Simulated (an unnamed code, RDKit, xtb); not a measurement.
# C4H6N2OS2: which of the isomers drawn lies lowest?, part 2 of 2

A sample of isomers of C4H6N2OS2 is drawn. Aim: find which of them has the lowest free energy at 298.15 K, then its properties. The sample is small against all isomers, and the most stable one of this formula need not be in it.

xtb, the unnamed code and PySCF; isolated molecules. The steps go on from the part before.

## Step 10: c900b at MP2/def2-TZVPP

Input file input.yaml:

```yaml
crystal:
  periodic: [false, false, false]
  atoms:
    - symbol: C
      position_ang: [-0.314695, -0.739805, -2.200202]
    - symbol: C
      position_ang: [0.024916, -0.019820, -0.903282]
    - symbol: C
      position_ang: [1.453425, -1.490083, 0.324176]
    - symbol: C
      position_ang: [0.772825, -3.268777, 1.374081]
    - symbol: "N"
      position_ang: [0.365861, -2.267251, 0.646073]
    - symbol: "N"
      position_ang: [2.648514, -1.832761, 0.749379]
    - symbol: O
      position_ang: [1.320204, -0.382691, -0.408465]
    - symbol: S
      position_ang: [0.802068, -0.344237, -3.601648]
    - symbol: S
      position_ang: [2.480793, -3.232718, 1.641761]
    - symbol: H
      position_ang: [1.947514, -0.682790, -2.966290]
    - symbol: H
      position_ang: [-0.356354, -1.826903, -2.034276]
    - symbol: H
      position_ang: [-1.315778, -0.421355, -2.531116]
    - symbol: H
      position_ang: [-0.738240, -0.239541, -0.140890]
    - symbol: H
      position_ang: [0.080719, 1.065195, -1.068858]
    - symbol: H
      position_ang: [0.114208, -4.046279, 1.769637]
basis:
  gaussian:
    orbitals: def2-TZVPP
correlation:
  method: mp2
  frozen_orbitals: {C: 1, "N": 1, H: 0, S: 5, O: 1}
```

Run with:

```console
$ dft run input.yaml --threads 4 --pin off --max-ram 7830MiB --events-out events.jsonl --progress --plain --runs-dir runs
```

Standard output:

```text
Warning: RAYON_NUM_THREADS=4 ignored (pool sized by the plan → 4); use --threads N
Functional definition: HF
  name "HF"
  exchange = exact_x
  correlation = 0
2333 factors; integrals over basis functions are off by at most 1.2e-3 eV
mean field evaluation 1: about -30849.3779 eV, gradient 4.5e1 eV
mean field evaluation 2: about -30850.0397 eV, gradient 4.5e1 eV
mean field evaluation 4: about -30855.2549 eV, gradient 6.8e0 eV
mean field evaluation 8: about -30855.4200 eV, gradient 7.0e-1 eV
mean field evaluation 16: about -30855.4243 eV, gradient 2.2e-6 eV
mean field -30855.42431209 eV, -1133.9159289116 hartree, gradient 2.2e-6 eV, S^2 0.000000; 0 other end points of the search recorded, 0 dependent functions left out
17 core orbitals not correlated: weight in the atoms' cores, before any rotation towards them, 1.000 or more for the frozen orbitals, at most 0.000 for the correlated occupied ones
reference -30855.42431209 eV, -1133.9159289116 hartree; 25, 25 occupied and 343, 343 virtual orbitals, 2333 factors
second order -44.29106079 eV of doubles, -0.00000000 eV of singles
Total energy: -30899.71537288 eV, -1135.5435953742 hartree
```

It took 22 s on 4 threads of Arm Neoverse V1, shared host; peak memory 1.6 GiB.

## Step 11: c182d at CCSD(T)/def2-SVP

Input file input.yaml:

```yaml
crystal:
  periodic: [false, false, false]
  atoms:
    - symbol: C
      position_ang: [-2.898762, -1.933739, -1.532694]
    - symbol: C
      position_ang: [-0.240735, -2.693572, -1.273250]
    - symbol: C
      position_ang: [0.913266, -1.033253, -0.041840]
    - symbol: C
      position_ang: [1.890683, 0.428302, 1.220962]
    - symbol: N
      position_ang: [1.266554, 0.286108, 0.090088]
    - symbol: "N"
      position_ang: [1.218509, -1.894264, 0.899694]
    - symbol: O
      position_ang: [0.277217, -1.371549, -1.167983]
    - symbol: S
      position_ang: [-1.835927, -2.934580, -0.438498]
    - symbol: S
      position_ang: [2.026494, -1.060749, 2.104001]
    - symbol: H
      position_ang: [-2.535305, -0.897669, -1.585380]
    - symbol: H
      position_ang: [-3.904228, -1.937382, -1.088540]
    - symbol: H
      position_ang: [-2.954594, -2.363956, -2.544774]
    - symbol: H
      position_ang: [0.452561, -3.421731, -0.828907]
    - symbol: H
      position_ang: [-0.347516, -2.873884, -2.351587]
    - symbol: H
      position_ang: [2.287855, 1.378693, 1.587382]
basis:
  gaussian: {orbitals: def2-SVP}
correlation: {method: ccsd_t, frozen_orbitals: {C: 1, "N": 1, H: 0, S: 5, O: 1}}
```

Run with:

```console
$ dft run input.yaml --threads 4 --pin off --max-ram 7830MiB --events-out events.jsonl --progress --plain --runs-dir runs
```

Standard output, cut to the lines that bear on the results:

```text
Warning: RAYON_NUM_THREADS=4 ignored (pool sized by the plan → 4); use --threads N
[... 2 set-up lines as earlier in the session ...]
[...]
1633 factors; integrals over basis functions are off by at most 1.2e-3 eV
[...]
mean field -30836.86168487 eV, -1133.2337649436 hartree, gradient 3.6e-6 eV, S^2 0.000000; 0 other end points of the search recorded, 0 dependent functions left out
17 core orbitals not correlated: weight in the atoms' cores, before any rotation towards them, 1.000 or more for the frozen orbitals, at most 0.000 for the correlated occupied ones
reference -30836.86168487 eV, -1133.2337649436 hartree; 25, 25 occupied and 122, 122 virtual orbitals, 1633 factors
second order -35.38315132 eV of doubles, -0.00000000 eV of singles
cycle   1  -35.62881421 eV  change   -2.5e-1 eV  update   1.6e-1
[...]
cycle  10  -36.94867734 eV  change   -2.3e-5 eV  update   4.0e-5
perturbative correction -1.46735381 eV, -0.0539242579 hartree
Total energy: -30875.27771602 eV, -1134.6455280489 hartree
```

Wall time 85 s (4 threads of Arm Neoverse V1, shared host); peak memory 1.8 GiB.

## Step 12: Putting it together

Energies in kcal/mol from c900b; G adds the thermal terms to the CCSD(T)/def2-SVP + MP2/def2-TZVPP - MP2/def2-SVP energy. The columns left of the relaxed level are at the tight-binding geometries.

```
label       SMILES     spin  GFN2-xTB  HF/STO-3G  r2SCAN-D4/def2-SVP  B3LYP/def2-SVP  HF/def2-SVP  MP2/def2-SVP  CCSD(T)/def2-SVP + MP2/def2-TZVPP - MP2/def2-SVP     G  share at equilibrium     T1
c900b  SCCOc1ncsn1  singlet       0.0        0.0                 0.0             0.0          0.0           0.0                                               0.0   0.0                87.7 %  0.016
c182d  CSCOc1ncsn1  singlet       2.0       -6.7                 1.3             1.3          2.6           2.8                                               0.7   1.2                12.3 %  0.016
c678d  COCSc1ncsn1  singlet      13.6       -4.2                12.6            12.0         14.8          11.7                                               9.5  10.1               < 0.1 %  0.016
```

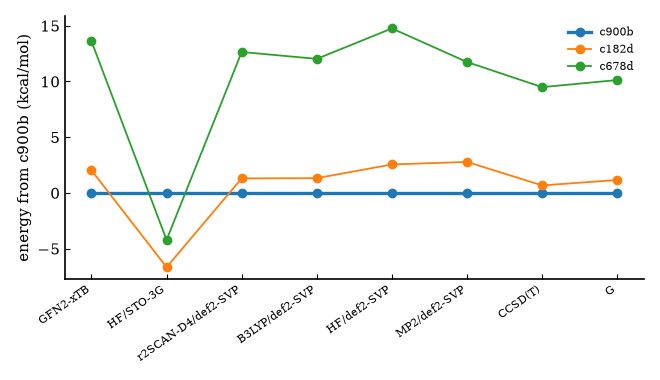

The finalists at each level, measured from c900b.

Lowest found: c900b, `SCCOc1ncsn1`, a singlet. Bond lengths: C1–C2 1.522 Å, C3–N5 1.375 Å, C4–N5 1.303 Å, C3–N6 1.314 Å, C2–O7 1.433 Å, C3–O7 1.334 Å, C1–S8 1.835 Å, C4–S9 1.729 Å, N6–S9 1.669 Å, S8–H10 1.353 Å, C1–H11 1.100 Å, C1–H12 1.101 Å, C2–H13 1.101 Å, C2–H14 1.099 Å, C4–H15 1.093 Å. Some angles: C1–C2–O7 112.1°, C2–C1–S8 114.4°, C3–N5–C4 108.6°, N5–C3–N6 119.8°, N5–C3–O7 121.2°, N6–C3–O7 119.0°, N5–C4–S9 112.3°, C3–N6–S9 107.5°, C2–O7–C3 119.3°, C4–S9–N6 91.9°.

```xyz
15

C    -0.3147   -0.7398   -2.2002
C     0.0249   -0.0198   -0.9033
C     1.4534   -1.4901    0.3242
C     0.7728   -3.2688    1.3741
N     0.3659   -2.2673    0.6461
N     2.6485   -1.8328    0.7494
O     1.3202   -0.3827   -0.4085
S     0.8021   -0.3442   -3.6016
S     2.4808   -3.2327    1.6418
H     1.9475   -0.6828   -2.9663
H    -0.3564   -1.8269   -2.0343
H    -1.3158   -0.4214   -2.5311
H    -0.7382   -0.2395   -0.1409
H     0.0807    1.0652   -1.0689
H     0.1142   -4.0463    1.7696
```

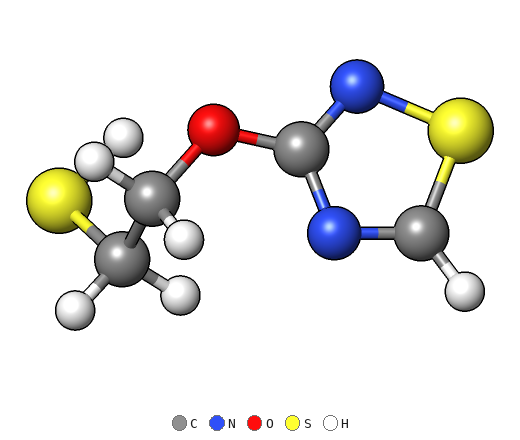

The lowest structure found, seen from a chosen angle (carbon grey, nitrogen blue, oxygen red, sulfur yellow, hydrogen white).

## Step 13: Results

The summary covers parts 1 to 2.

```
                                 quantity                                                                     value
                   lowest structure found                                                      SCCOc1ncsn1, singlet
                            next finalist                            CSCOc1ncsn1, singlet, 1.2 kcal/mol higher in G
share at equilibrium, among the finalists                                                                    87.7 %
                                   funnel  37 starts, 37 minima at GFN2-xTB, 18 screening runs, 4 relaxed, 3 ranked
```

In words: The lowest structure found is `SCCOc1ncsn1`. Its margin of 1.2 kcal/mol is inside the likely error of CCSD(T)/def2-SVP + MP2/def2-TZVPP - MP2/def2-SVP with harmonic terms (about 1.5 kcal/mol), so the order of the first two is not settled. GFN2-xTB, r2SCAN-D4/def2-SVP, B3LYP/def2-SVP, HF/def2-SVP and MP2/def2-SVP already put its bonding pattern lowest among the structures in one piece; HF/STO-3G favours the singlet CSc1nc(CS)no1 (c158a, not a finalist). 12 minima inside the window were never screened. Lowest found is not proven lowest: the search is finite, and each finalist counts with one conformer. Only 10 drawn patterns were tried, so whole families of isomers are missing, and the result ranks this sample alone. The lowest isomer need not be the one that is made and kept in a bottle, which depends on barriers.
